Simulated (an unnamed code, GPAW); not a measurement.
# A Rh chain with an Al atom on top of one atom: relaxation, then transmission at several levels, part 4 of 4

Aim: the conductance of a Rh chain with an Al atom on top of one atom after relaxation, and whether geometry, basis or functional moves it most.

GPAW 26.7.0 and the unnamed code; unnamed-code plane waves; relaxation of the junction with the lead ends held (the session's first sound run).

So far, transmission at the Fermi level (one spin): step 3 (plane-wave reference (PBE)) 2.19; step 5 (GPAW, szp: basis = "szp(dzp)", PBE, GPAW) 2.30; step 6 (minimal basis, PBE, GPAW) 2.34; step 7 (revPBE in the dzp basis: xc = "revPBE") 2.25; step 8 (without the relaxation: geometry = "as built", PBE, GPAW) 3.42.

**11. Smearing 0.025: width = 0.025**

Smearing helps the SCF of a metal converge, but it blurs occupations at band edges near the Fermi level.

This step: GPAW LCAO, PAW setups; Landauer transmission from Green's functions with principal layers (ASE), zero bias (GPAW 26.7.0).

run.py reads:

```python
import json
import numpy as np
from ase import Atoms
from ase.transport.calculators import TransportCalculator
from gpaw import GPAW, FermiDirac
from gpaw.lcao.tools import get_lcao_hamiltonian
from scipy.linalg import eigh

# The junction with lead layers at both ends, along the third cell vector
device = Atoms(
    ['Rh', 'Rh', 'Rh', 'Rh', 'Rh', 'Rh', 'Rh', 'Rh', 'Rh', 'Al', 'Rh', 'Rh', 'Rh', 'Rh', 'Rh', 'Rh', 'Rh', 'Rh'],
    positions=[
        [4.50000, 4.50000, 1.15000],
        [4.50000, 4.50000, 3.45000],
        [4.50000, 4.50000, 5.75000],
        [4.50000, 4.50000, 8.05000],
        [4.50000, 4.50000, 10.35000],
        [4.50000, 4.50000, 12.65000],
        [4.66461, 4.44675, 14.96725],
        [4.35598, 4.54670, 17.33650],
        [3.14522, 4.52464, 19.55037],
        [5.45570, 4.47340, 19.54855],
        [4.35587, 4.48536, 21.76285],
        [4.67345, 4.50424, 24.13206],
        [4.50000, 4.50000, 26.45000],
        [4.50000, 4.50000, 28.75000],
        [4.50000, 4.50000, 31.05000],
        [4.50000, 4.50000, 33.35000],
        [4.50000, 4.50000, 35.65000],
        [4.50000, 4.50000, 37.95000]],
    cell=[[9.0, 0.0, 0.0], [0.0, 9.0, 0.0], [0.0, 0.0, 39.1]],
    pbc=True)

# One principal layer of the lead: the first 5 atoms of the device
lead = Atoms(
    ['Rh', 'Rh', 'Rh', 'Rh', 'Rh'],
    positions=[
        [4.50000, 4.50000, 1.15000],
        [4.50000, 4.50000, 3.45000],
        [4.50000, 4.50000, 5.75000],
        [4.50000, 4.50000, 8.05000],
        [4.50000, 4.50000, 10.35000]],
    cell=[[9.0, 0.0, 0.0], [0.0, 9.0, 0.0], [0.0, 0.0, 11.5]],
    pbc=True)

settings = dict(mode='lcao', basis='dzp', xc='PBE', h=0.2,
                occupations=FermiDirac(0.025), maxiter=250,
                mixer=dict(beta=0.1, nmaxold=8, weight=100.0),
                convergence=dict(density=0.0001))
energies = np.arange(-2, 2 + 1e-9, 0.025)
eta = 0.0001
n1, n2 = 1, 1
# k and -k transmit alike, so half of the mesh across the current serves
mesh = [(i, j) for i in range(n1) for j in range(n2) if (i, j) <= (-i % n1, -j % n2)]
weights = np.array([1 if (i, j) == (-i % n1, -j % n2) else 2 for i, j in mesh]) / (n1 * n2)

# [... helper functions left out ...]
fermi_lead = ground_state(lead, (1, 1, 10), 'lead.txt')
fermi_device = ground_state(device, (1, 1, 2), 'device.txt')
# [... loop over the mesh left out, but for ...]
        # Shift the lead onto the potential of the device's first layer
        shift = ((H[:, 0, 0] - H0[:, 0, 0]) / S0[0, 0]).real.mean()
# [...]
kT = 8.617333e-5 * 300
bias = [0.1, 0.2, 0.5, 1.0, 1.5, 2.0]
# [... integrals and printing left out ...]
```

The run is started by

```sh
$ OMP_NUM_THREADS=1 OPENBLAS_NUM_THREADS=1 python run.py
```

Output:

```text
basis functions: device 472, principal layer 135
Fermi level: lead -3.7445 eV, device -3.6056 eV; lead shifted by 0.0071 eV
largest coupling past the next layer 2.07e-04 eV, largest misfit of the first layer 0.074 eV
  E-E_F (eV)   T (one spin)  [channel counts left out]
    -2.000    1.7114e+00
    -1.975    1.7451e+00
    -1.950    1.7817e+00
    -1.925    1.8201e+00
    -1.900    1.8588e+00
    -1.875    1.8949e+00
    -1.850    1.9245e+00
    -1.825    1.9428e+00
    -1.800    1.9444e+00
    -1.775    1.9250e+00
    -1.750    1.8826e+00
    -1.725    1.8192e+00
    -1.700    1.7398e+00
    -1.675    1.6516e+00
    -1.650    1.5617e+00
    -1.625    1.4756e+00
[...]
1.825    9.9869e-01
     1.850    9.9887e-01
     1.875    9.9897e-01
     1.900    9.9900e-01
     1.925    9.9893e-01
     1.950    9.9872e-01
     1.975    9.9815e-01
     2.000    9.9424e-01
conductance at 300 K: 2.4631 G0 a cell; thermopower 19.22 uV/K
current from the zero-bias T(E) at 0.1 V: 19.073 uA
current from the zero-bias T(E) at 0.2 V: 38.19 uA
current from the zero-bias T(E) at 0.5 V: 96.852 uA
current from the zero-bias T(E) at 1.0 V: 192.79 uA
current from the zero-bias T(E) at 1.5 V: 286.88 uA
current from the zero-bias T(E) at 2.0 V: 370.04 uA
```

This step gave:

| Property | Result |
| --- | --- |
| conductance | 2.463 G₀ |
| largest misfit of the first principal layer | 0.07415 eV |
| shift that aligns the lead | 0.007148 eV |
| transmission at the Fermi level (one spin) | 2.491 |

One spin. Table of transmission, zone mean by energy, zero at the Fermi level:

| energy (eV) | transmission, zone mean |
| --- | --- |
| -2.000 | 1.71 |
| -1.800 | 1.94 |
| -1.600 | 1.40 |
| -1.400 | 1.04 |
| -1.200 | 0.916 |
| -1.000 | 1.46 |
| -0.900 | 3.23 |
| -0.800 | 3.21 |
| -0.600 | 2.98 |
| -0.400 | 2.95 |
| -0.200 | 3.04 |
| 0.000 | 2.49 |
| 0.200 | 2.07 |
| 0.400 | 1.95 |
| 0.600 | 1.89 |
| 0.800 | 1.77 |
| 1.000 | 1.46 |
| 1.200 | 0.974 |
| 1.400 | 0.985 |
| 1.600 | 0.994 |
| 1.800 | 0.998 |
| 2.000 | 0.994 |

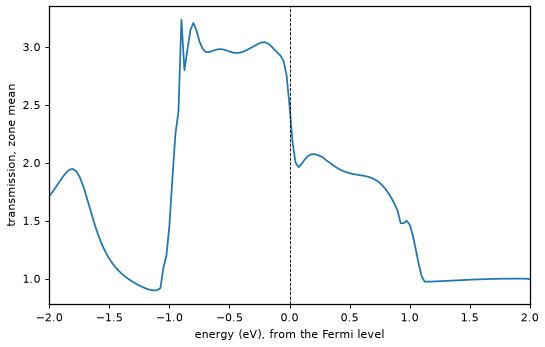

Transmission, zone mean, plotted against energy.

Not self-consistent under bias; the bias window is split evenly. The current through one cell, from the zero-bias transmission by bias:

| bias (V) | current through one cell, from the zero-bias transmission (μA) |
| --- | --- |
| 0.100 | 19.1 |
| 0.200 | 38.2 |
| 0.500 | 96.9 |
| 1.000 | 193 |
| 1.500 | 287 |
| 2.000 | 370 |

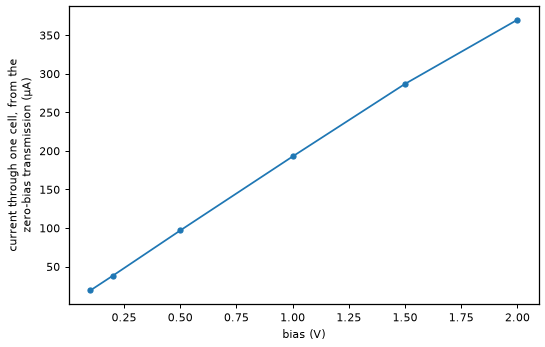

Current through one cell, from the zero-bias transmission, plotted against bias.

The transmission of the three most open eigenchannels by energy, zero at the Fermi level:

| energy (eV) | channel 1 | channel 2 | channel 3 |
| --- | --- | --- | --- |
| -2.000 | 0.997 | 0.669 | 0.0460 |
| -1.800 | 0.970 | 0.940 | 0.0348 |
| -1.600 | 0.959 | 0.418 | 0.0201 |
| -1.400 | 0.930 | 0.109 | 0.00487 |
| -1.200 | 0.869 | 0.0400 | 0.00631 |
| -1.000 | 0.802 | 0.324 | 0.270 |
| -0.800 | 0.994 | 0.982 | 0.539 |
| -0.600 | 0.992 | 0.971 | 0.736 |
| -0.400 | 0.997 | 0.954 | 0.795 |
| -0.200 | 0.981 | 0.962 | 0.862 |
| 0.000 | 0.865 | 0.771 | 0.650 |
| 0.200 | 0.877 | 0.672 | 0.493 |
| 0.400 | 0.842 | 0.645 | 0.430 |
| 0.600 | 0.836 | 0.755 | 0.278 |
| 0.800 | 0.812 | 0.775 | 0.176 |
| 1.000 | 0.970 | 0.447 | 0.0479 |
| 1.200 | 0.974 | 5.7e-6 | 1.1e-10 |
| 1.400 | 0.985 | 5.8e-6 | 0 |
| 1.600 | 0.994 | 5.9e-6 | 0 |
| 1.800 | 0.998 | 6.0e-6 | 0 |
| 2.000 | 0.994 | 6.0e-6 | 5.7e-12 |

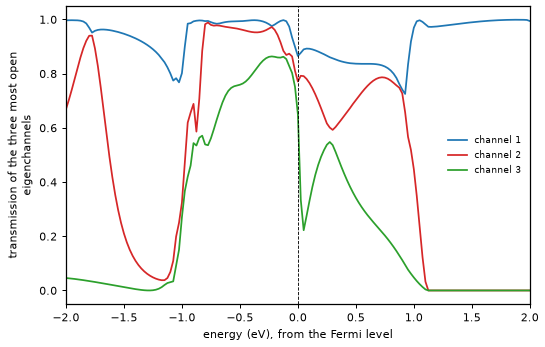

Transmission of the three most open eigenchannels against energy.

The conductance, 2.46 G₀, lies 8.3 % above that of the dzp run.

**12. Summary of results**

```json
{
 "conductance": "2.28 G₀",
 "transmission at the Fermi level, mean of the spins": "2.27"
}
```

**Reading.** In the dzp basis the junction conducts 2.28 G₀ at 300 K, with T = 2.27 a spin at the Fermi level; the sz basis reaches that conductance within 10 %. Relaxation moved atoms by up to 1.4 Å and took the conductance from 3.48 to 2.28 G₀, as a ratio a larger change than the step from dzp to the minimal basis. Plane waves (PBE) give T = 2.19 there. At the Fermi level the three most open eigenchannels pass 0.88, 0.76 and 0.45. Measured against the first run (pw-pbe), the nearest curve is that of dzp-revPBE (r.m.s. 0.26) and the farthest that of asbuilt (1.1). Wall time: 110 s (pw-pbe), on a shared host; the plane-wave run used 4 threads. The leads kept an estimated spacing and the cell its length, so the junction may be under some tension or compression. The run had no spin polarisation, so a magnetic state, which chains and small molecules with open shells often have, wasn't tested. An evenly spaced straight chain is an idealisation: free chains tend to dimerise, zigzag or, where a band edge lies near the Fermi level, turn magnetic. The currents use the zero-bias T(E) throughout, which holds only while the bias is small against the distance to the nearest feature. The thermopower isn't quoted: it samples T(E) farther from the Fermi level than the conductance does, and the energy grid wasn't tested for it.

[Logs are printed without paths, hosts, clocks, repeated set-up lines and the standing remarks that a program may print on its own settings, such as how far it seeks lower states.]

[Hosts, paths, dates, database ids (printed as entryN), source tags and the programs' standing remarks are cut or masked in the printed files.]
